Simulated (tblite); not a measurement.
**Run report: C6H12NPSi, geometry relaxation**

System: C6H12NPSi, SMILES C=CCP([SiH3])CCC#N.
Method: GFN2-xTB geometry optimisation, gas phase (tblite 0.8.0).

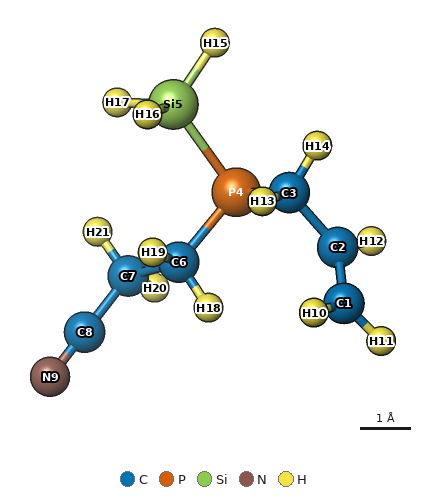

Figure 1. The starting structure (ball-and-stick view, seen at a tilt; atoms are numbered from 1 in the order of the input).

## The input
```
{"job": {"kind": "relax", "xc": "GFN2-xTB", "basis": "xTB"}, "charge": 0, "multiplicity": 1}
C     -2.790500    -1.486500     0.041000
C     -2.394500    -0.386400     0.693100
C     -1.663700     0.755600     0.068800
P     -0.077900     0.756700     0.955100
Si     0.821000     2.573300     0.065800
C      0.824800    -0.585500     0.043600
C      2.219700    -0.859300     0.619400
C      2.884900    -1.938000    -0.118400
N      3.403200    -2.794000    -0.719300
H     -2.612100    -1.619400    -1.013700
H     -3.340000    -2.275100     0.556300
H     -2.642200    -0.310800     1.762800
H     -1.563300     0.631600    -1.005700
H     -2.238200     1.675700     0.244900
H      0.073300     3.773400     0.533500
H      0.715200     2.436100    -1.401200
H      2.247800     2.625200     0.469100
H      0.237600    -1.511900     0.114300
H      0.895200    -0.341200    -1.016100
H      2.147200    -1.143800     1.686300
H      2.843600     0.041200     0.585400
```

The first line tells a small driver script what to run in tblite; the rest is the geometry in Å.

Launched with:
```bash
OMP_NUM_THREADS=1 python <driver script> task.json out
```

## Output
```
step      E/eV     max force
  0    -708.90623    2.991
  1    -708.83533    8.348
  2    -709.03857    1.227
  3    -709.05482    1.200
  4    -709.07262    0.398
  5    -709.08412    0.275
  6    -709.09357    0.358
  7    -709.10214    0.304
  8    -709.10687    0.207
  9    -709.11112    0.197
 10    -709.11503    0.208
 11    -709.11823    0.148
 12    -709.12045    0.105
 13    -709.12228    0.117
 14    -709.12407    0.129
 15    -709.12555    0.097
 16    -709.12662    0.072
 17    -709.12751    0.084
 18    -709.12841    0.102
 19    -709.12927    0.073
 20    -709.12993    0.054
 21    -709.13043    0.054
 22    -709.13085    0.069
 23    -709.13124    0.053
 24    -709.13156    0.040
 25    -709.13179    0.036
 26    -709.13199    0.042
 27    -709.13218    0.039
 28    -709.13237    0.035
 29    -709.13255    0.032
 30    -709.13273    0.034
 31    -709.13291    0.039
 32    -709.13310    0.039
 33    -709.13330    0.043
 34    -709.13350    0.041
 35    -709.13371    0.051
 36    -709.13391    0.053
 37    -709.13411    0.042
 38    -709.13433    0.040
 39    -709.13457    0.045
 40    -709.13480    0.047
 41    -709.13499    0.030
 42    -709.13515    0.028
 43    -709.13533    0.036
 44    -709.13555    0.045
 45    -709.13580    0.046
 46    -709.13605    0.034
 47    -709.13628    0.036
 48    -709.13651    0.036
 49    -709.13674    0.048
 50    -709.13694    0.046
 51    -709.13712    0.034
 52    -709.13730    0.031
 53    -709.13746    0.034
 54    -709.13758    0.022
 55    -709.13765    0.021
 56    -709.13771    0.020
 57    -709.13780    0.032
 58    -709.13792    0.032
 59    -709.13803    0.027
 60    -709.13810    0.018
 61    -709.13817    0.028
 62    -709.13827    0.042
 63    -709.13840    0.044
 64    -709.13854    0.029
 65    -709.13865    0.029
 66    -709.13876    0.027
 67    -709.13889    0.043
 68    -709.13904    0.044
 69    -709.13919    0.026
 70    -709.13930    0.020
 71    -709.13940    0.024
 72    -709.13951    0.035
 73    -709.13962    0.030
 74    -709.13973    0.023
 75    -709.13984    0.025
 76    -709.13997    0.031
 77    -709.14011    0.040
 78    -709.14022    0.031
 79    -709.14028    0.016
 80    -709.14033    0.018
 81    -709.14038    0.025
 82    -709.14043    0.021
 83    -709.14047    0.014
 84    -709.14049    0.012
 85    -709.14052    0.018
 86    -709.14056    0.021
 87    -709.14059    0.015
 88    -709.14063    0.013
 89    -709.14067    0.014
 90    -709.14073    0.019
 91    -709.14079    0.020
 92    -709.14083    0.014
 93    -709.14087    0.014
 94    -709.14090    0.015
 95    -709.14094    0.022
 96    -709.14100    0.018
 97    -709.14104    0.012
 98    -709.14106    0.011
 99    -709.14109    0.013
100    -709.14111    0.014
101    -709.14114    0.010
102    -709.14117    0.011
103    -709.14120    0.015
104    -709.14124    0.021
105    -709.14130    0.042
106    -709.14132    0.106
107    -709.14139    0.016
108    -709.14142    0.021
109    -709.14145    0.025
110    -709.14148    0.015
111    -709.14150    0.012
112    -709.14152    0.014
113    -709.14155    0.016
114    -709.14158    0.018
115    -709.14163    0.017
116    -709.14167    0.013
117    -709.14171    0.016
118    -709.14175    0.018
119    -709.14182    0.026
120    -709.14191    0.029
121    -709.14200    0.019
122    -709.14206    0.019
123    -709.14212    0.023
124    -709.14221    0.027
125    -709.14234    0.032
126    -709.14245    0.030
127    -709.14248    0.013
128    -709.14252    0.014
129    -709.14253    0.009
```

## Trajectory as extended XYZ (Å, eV, eV/Å), 5 of the 130 frames kept, from step=0 to step=129
```
21
Properties=species:S:1:pos:R:3:forces:R:3 step=0 energy=-708.90623
C    -2.7905   -1.4865    0.0410    0.0470   0.5550   0.6780
C    -2.3945   -0.3864    0.6931   -1.0490  -1.1260  -0.2510
C    -1.6637    0.7556    0.0688   -0.9420  -0.2370  -0.0330
P    -0.0779    0.7567    0.9551    0.8350   0.2270   1.1410
Si    0.8210    2.5733    0.0658    0.2460   0.4710  -0.2280
C     0.8248   -0.5855    0.0436    0.0450  -0.4410  -0.2070
C     2.2197   -0.8593    0.6194    0.3100  -0.4240   0.0560
C     2.8849   -1.9380   -0.1184    0.8800  -1.4070  -1.0060
N     3.4032   -2.7940   -0.7193   -1.3480   2.1900   1.5280
H    -2.6121   -1.6194   -1.0137    0.0160  -0.0320   0.0400
H    -3.3400   -2.2751    0.5563    0.3030   0.2810  -0.2700
H    -2.6422   -0.3108    1.7628    0.2810   0.1570  -0.5400
H    -1.5633    0.6316   -1.0057    0.1030  -0.1200  -0.2380
H    -2.2382    1.6757    0.2449    0.3190   0.0130   0.1440
H     0.0733    3.7734    0.5335    0.2660  -0.4420  -0.1460
H     0.7152    2.4361   -1.4012    0.1020   0.1930   0.1080
H     2.2478    2.6252    0.4691   -0.3590   0.0550  -0.1100
H     0.2376   -1.5119    0.1143   -0.0860   0.1240   0.0750
H     0.8952   -0.3412   -1.0161    0.0650   0.0880  -0.2020
H     2.1472   -1.1438    1.6863   -0.0370  -0.0420  -0.3770
H     2.8436    0.0412    0.5854    0.0030  -0.0800  -0.1620
21
Properties=species:S:1:pos:R:3:forces:R:3 step=32 energy=-709.13310
C    -2.8175   -1.5055    0.0228    0.0040   0.0090  -0.0080
C    -2.4714   -0.4256    0.7003   -0.0050   0.0310  -0.0040
C    -1.6675    0.6999    0.1433   -0.0050   0.0000   0.0080
P    -0.0121    0.7745    1.0191   -0.0030   0.0220  -0.0120
Si    0.8491    2.5812    0.0026   -0.0130  -0.0220   0.0110
C     0.8267   -0.5889    0.0548   -0.0130   0.0100   0.0120
C     2.2234   -0.8595    0.6205   -0.0030  -0.0010  -0.0010
C     2.8678   -1.9185   -0.1113   -0.0010   0.0010   0.0020
N     3.3582   -2.7586   -0.7118   -0.0020  -0.0040  -0.0070
H    -2.5474   -1.6335   -1.0139   -0.0100  -0.0050   0.0150
H    -3.3957   -2.2981    0.4678    0.0330   0.0190  -0.0100
H    -2.7462   -0.3157    1.7423   -0.0100  -0.0190  -0.0250
H    -1.5217    0.5904   -0.9350    0.0140  -0.0040   0.0160
H    -2.1669    1.6529    0.3420    0.0020  -0.0060   0.0150
H     0.0936    3.7305    0.4936   -0.0070   0.0050  -0.0070
H     0.7875    2.5338   -1.4621   -0.0060  -0.0110  -0.0010
H     2.2502    2.6837    0.4122    0.0040  -0.0010  -0.0020
H     0.2037   -1.4837    0.1561    0.0130  -0.0080  -0.0070
H     0.8845   -0.3322   -1.0077   -0.0030  -0.0130   0.0110
H     2.1483   -1.1499    1.6729    0.0080  -0.0010   0.0020
H     2.8445    0.0396    0.5567    0.0000   0.0000  -0.0070
21
Properties=species:S:1:pos:R:3:forces:R:3 step=64 energy=-709.13854
C    -2.7575   -1.4871   -0.0286   -0.0010   0.0050   0.0060
C    -2.4762   -0.4142    0.6890    0.0230  -0.0040  -0.0040
C    -1.6661    0.7329    0.1939    0.0170   0.0100   0.0000
P    -0.0081    0.7790    1.0689   -0.0140  -0.0150   0.0210
Si    0.8422    2.5516   -0.0094    0.0100   0.0240  -0.0070
C     0.8021   -0.6067    0.1124   -0.0080  -0.0010   0.0000
C     2.2279   -0.8507    0.6147   -0.0100   0.0010   0.0000
C     2.8414   -1.9186   -0.1314    0.0020   0.0040   0.0050
N     3.3027   -2.7653   -0.7458   -0.0040   0.0060   0.0050
H    -2.4291   -1.5880   -1.0510   -0.0110  -0.0010   0.0040
H    -3.3366   -2.3016    0.3707    0.0050  -0.0120  -0.0060
H    -2.8087   -0.3382    1.7165    0.0000   0.0060  -0.0130
H    -1.5064    0.6665   -0.8858   -0.0190  -0.0020   0.0000
H    -2.1618    1.6793    0.4282   -0.0080  -0.0070   0.0060
H     0.0665    3.7114    0.4236    0.0010   0.0020  -0.0140
H     0.7687    2.4162   -1.4691    0.0100   0.0140   0.0060
H     2.2430    2.7056    0.3851   -0.0040  -0.0120   0.0000
H     0.1952   -1.5050    0.2664    0.0040  -0.0030   0.0020
H     0.8074   -0.3827   -0.9589   -0.0030  -0.0020   0.0020
H     2.2094   -1.1205    1.6751    0.0090  -0.0020  -0.0040
H     2.8351    0.0532    0.5011    0.0000  -0.0110  -0.0080
21
Properties=species:S:1:pos:R:3:forces:R:3 step=97 energy=-709.14104
C    -2.7123   -1.4898   -0.0688    0.0050  -0.0060   0.0010
C    -2.4591   -0.4319    0.6808    0.0000  -0.0020   0.0000
C    -1.6836    0.7537    0.2221   -0.0020   0.0010   0.0020
P    -0.0206    0.7975    1.0875    0.0000   0.0110   0.0050
Si    0.8666    2.5391   -0.0167   -0.0020  -0.0050   0.0010
C     0.7664   -0.6150    0.1531   -0.0020   0.0030   0.0020
C     2.2165   -0.8236    0.5965    0.0040  -0.0020  -0.0020
C     2.8018   -1.9158   -0.1363    0.0050  -0.0050  -0.0010
N     3.2375   -2.7820   -0.7418    0.0060  -0.0070   0.0010
H    -2.3871   -1.5506   -1.0951   -0.0030   0.0070  -0.0010
H    -3.2611   -2.3358    0.3074   -0.0070   0.0000  -0.0010
H    -2.7907   -0.3983    1.7106    0.0030   0.0030  -0.0010
H    -1.5403    0.7356   -0.8616    0.0070  -0.0080   0.0000
H    -2.1981    1.6770    0.5022   -0.0030   0.0060   0.0020
H     0.0818    3.7174    0.3415   -0.0050   0.0010  -0.0020
H     0.8595    2.3657   -1.4738    0.0000  -0.0020  -0.0030
H     2.2507    2.6945    0.4322   -0.0020   0.0020   0.0060
H     0.1812   -1.5146    0.3699   -0.0070  -0.0040  -0.0020
H     0.7185   -0.4345   -0.9252   -0.0010   0.0040  -0.0060
H     2.2543   -1.0498    1.6662    0.0010  -0.0020   0.0040
H     2.8093    0.0781    0.4147    0.0030   0.0040  -0.0070
21
Properties=species:S:1:pos:R:3:forces:R:3 step=129 energy=-709.14253
C    -2.7227   -1.4760   -0.0943   -0.0020   0.0020   0.0010
C    -2.4468   -0.4454    0.6846   -0.0010   0.0030   0.0030
C    -1.6812    0.7549    0.2482    0.0020   0.0010   0.0000
P    -0.0125    0.7925    1.1026   -0.0040  -0.0040  -0.0020
Si    0.8700    2.5370   -0.0003    0.0010   0.0020  -0.0040
C     0.7633   -0.6179    0.1547   -0.0020  -0.0030   0.0010
C     2.2297   -0.8037    0.5525   -0.0020   0.0000   0.0000
C     2.7879   -1.9460   -0.1234   -0.0010   0.0050   0.0050
N     3.2042   -2.8564   -0.6753    0.0020  -0.0030  -0.0080
H    -2.4231   -1.5017   -1.1298   -0.0010   0.0020  -0.0030
H    -3.2682   -2.3312    0.2654    0.0010  -0.0030  -0.0010
H    -2.7530   -0.4454    1.7227   -0.0030   0.0010   0.0040
H    -1.5452    0.7621   -0.8366   -0.0010  -0.0020   0.0000
H    -2.2006    1.6680    0.5530    0.0020   0.0010  -0.0030
H     0.0099    3.6926    0.2411   -0.0080   0.0000   0.0040
H     0.9786    2.3068   -1.4456    0.0060  -0.0010  -0.0050
H     2.2054    2.7748    0.5479    0.0020  -0.0040   0.0010
H     0.1958   -1.5221    0.3989    0.0010  -0.0030   0.0040
H     0.6758   -0.4492   -0.9232    0.0050   0.0030   0.0010
H     2.3084   -0.9595    1.6329    0.0000   0.0000   0.0030
H     2.8153    0.0827    0.2893    0.0010   0.0020  -0.0040
```

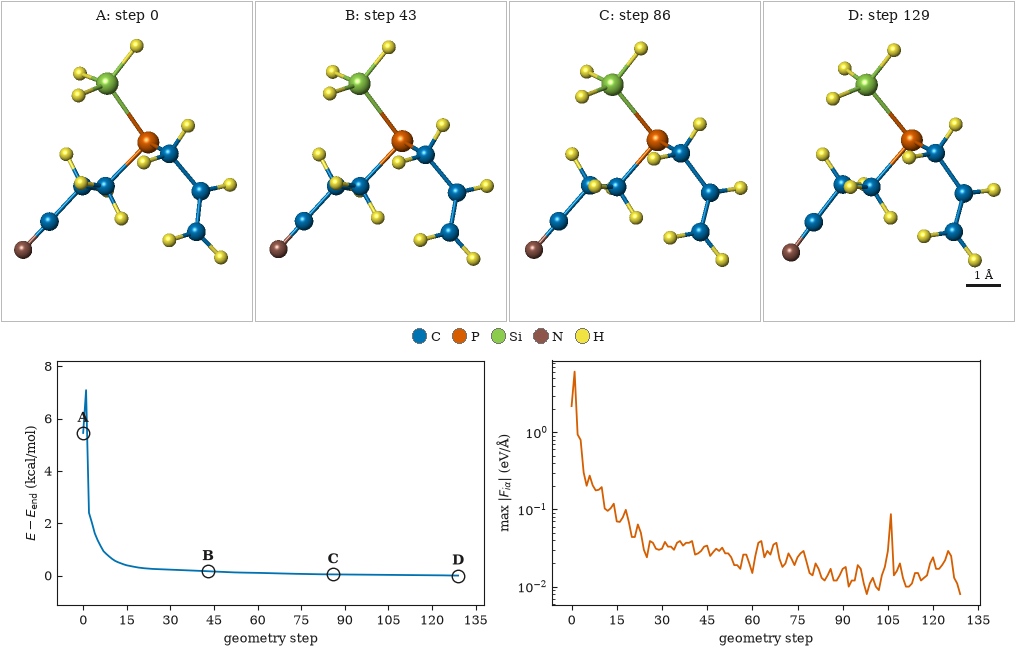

Figure 2. Frames of the relaxation (ball-and-stick view, seen at a tilt) above the curves, on which the letters mark them (steps are counted from 0).

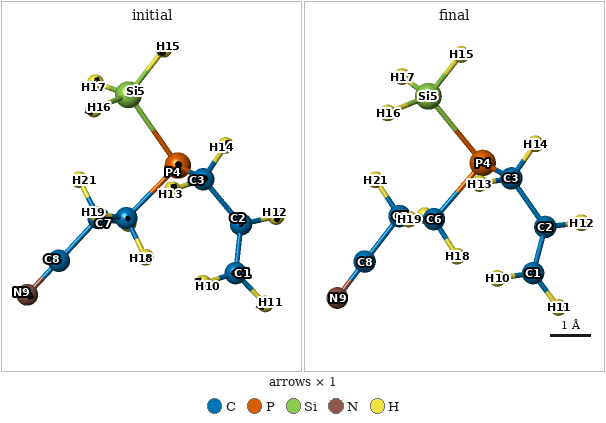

Figure 3. Before (left) and after (right) the relaxation, at one scale (ball-and-stick view, seen at a tilt). The black arrows give the displacements, at true length. After 129 geometry steps the energy has fallen by 5.45 kcal/mol. The largest force component goes from 2.2 to 0.008 eV/Å. The largest moves after the best rigid fit, 0.31 Å, are those of H14 and H15. By element the largest moves are H 0.31 Å, N 0.21 Å, C 0.18 Å, P 0.16 Å, Si 0.09 Å. Distances before and after: C3–P4 1.817 → 1.875 Å, P4–Si5 2.213 → 2.245 Å, Si5–H15 1.489 → 1.461 Å, C7–C8 1.466 → 1.440 Å. Among the angles that change: C2–C3–P4 102.9° → 109.9°, P4–C3–H14 112.2° → 106.2°, P4–Si5–H16 107.1° → 113.0°. (Atoms are counted from 1 in the order of the input.)

## Key numbers

```csv
quantity,value
outcome,converged
total energy,−709.1425 eV
hardware,"1 CPU thread, shared host"
wall time,1.1 s
peak memory,0.18 GiB
```

Hardware used: one thread of Arm Neoverse V2. The machine was shared with other jobs.
